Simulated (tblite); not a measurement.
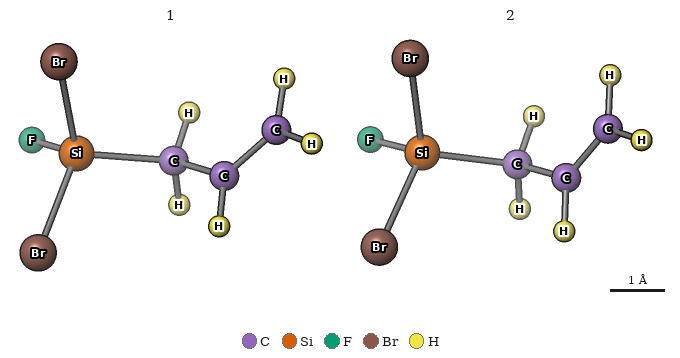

Two geometries of C3H5Br2FSi, drawn at one scale. One is the start of a relaxation, the other its converged end. A ball-and-stick model, seen at a tilt.

Theory: GFN2-xTB geometry optimisation, gas phase in tblite. 

Q: Which of the two is the end point?

A: Structure 2 is the relaxed one. Over 64 geometry steps the energy falls by 10.8 kJ/mol. The atom that moves furthest after the best rigid fit is an H atom (0.32 Å). Largest moves by element: H 0.32 Å, Br 0.22 Å, C 0.17 Å, F 0.15 Å, Si 0.12 Å. Among the contacts that change: C–C 1.356 → 1.320 Å, Br–Si 2.220 → 2.198 Å, C–Si 1.873 → 1.888 Å, C–H 1.102 → 1.092 Å. Among the angles between lasting bonds that change: C–C–Si 117.2° → 110.8°, F–Si–Br 109.2° → 105.4°, C–C–H 118.5° → 115.4°.

Run time: the GFN2-xTB geometry optimisation behind this (12 atoms in its input) needed 0.83 s (wall time) on one thread of Arm Neoverse N1, with a peak memory of 0.18 GiB. The host was shared, so the time is rough.
